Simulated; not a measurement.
# Band gap in an electric field: 1T-HfO₂ bilayer, AA

Runs of 1T-HfO₂ bilayer, AA, by PBE; each point is a run of its own. Spin–orbit coupling is left out.

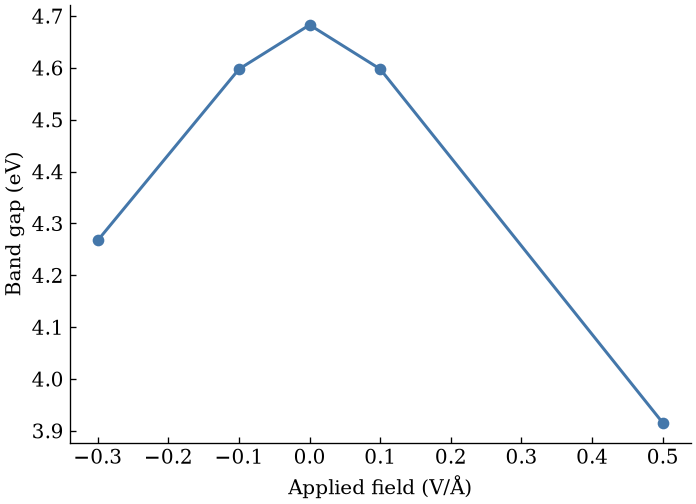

Without a field the gap is 4.68 eV; at 0.5 V/Å it is 3.92 eV.

Values given without a source come from calculations.

Measured cost of this study's runs, whether or not they are used above (PBE-D3(BJ), HfO2, 6 atoms, k-mesh 18×18×1, cutoff 420 eV), all on 2 threads of Arm Neoverse N1, shared host:

| run | runs | wall time |
| --- | --- | --- |
| SCF, bands and DOS | 2 | 97 s to 1.8 min each |
| SCF and bands | 3 | 71 to 74 s each |
